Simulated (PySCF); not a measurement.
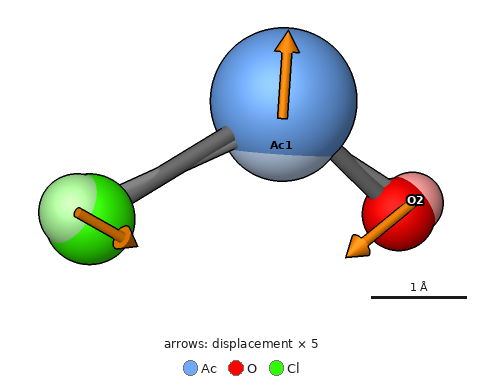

A relaxation of AcOCl. The starting structure is drawn faded, the final one solid; orange arrows show the displacements, 5 times their true length. The two geometries are superimposed by the best rigid fit.

The picture is a ball-and-stick view, seen at a tilt.

Method: RKS PBE0, Ac Stuttgart RSC 1997 with ECP60, O def2-SVP, Cl def2-SVP; non-relativistic Hamiltonian with scalar-relativistic core potentials; density fitting in PySCF 2.14.0.

The input:
```
mol = gto.M(atom='''
Ac     0.21570     0.00000    -0.18733
O      1.97860     0.00000     0.60167
Cl    -2.30540     0.00000     0.94097''',
    basis={'Ac': 'Stuttgart RSC 1997', 'O': 'def2-SVP', 'Cl': 'def2-SVP'},
    ecp={'Ac': 'Stuttgart RSC 1997'},
    charge=0, spin=0)
mf = dft.RKS(mol, xc='PBE0')
mf.grids.atom_grid = (50, 194)  # f atoms: at least (60, 302), unpruned
mf = mf.density_fit()  # Ac AutoAux, O def2-universal-JKFIT, Cl def2-universal-JKFIT
mf.conv_tol = 1e-08; mf.max_cycle = 55
mf.kernel(dm0)
# quasi-Newton relaxation in Cartesian coordinates to a largest gradient under 0.00045 Eh/bohr, steps kept in the point group
```

Command:
```bash
OMP_NUM_THREADS=2 python run.py
```

> Describe the change and its energy.

The largest move after the best rigid fit is that of O2, 0.20 Å. Largest moves by element: O 0.20 Å, Ac 0.19 Å, Cl 0.18 Å. Some distances before and after: Ac1–Cl3 2.762 → 2.727 Å, Ac1–O2 1.931 → 1.951 Å. Bond angles that change, for instance: O2–Ac1–Cl3 131.8° → 115.0°. After 6 geometry steps the energy has fallen by 8.16 kJ/mol. The largest force component goes from 0.67 to 0.0076 eV/Å. Cost: 24 s on 2 threads of AMD EPYC 9R45 96-Core Processor (Zen 5), on a shared host, peak memory 0.68 GiB.
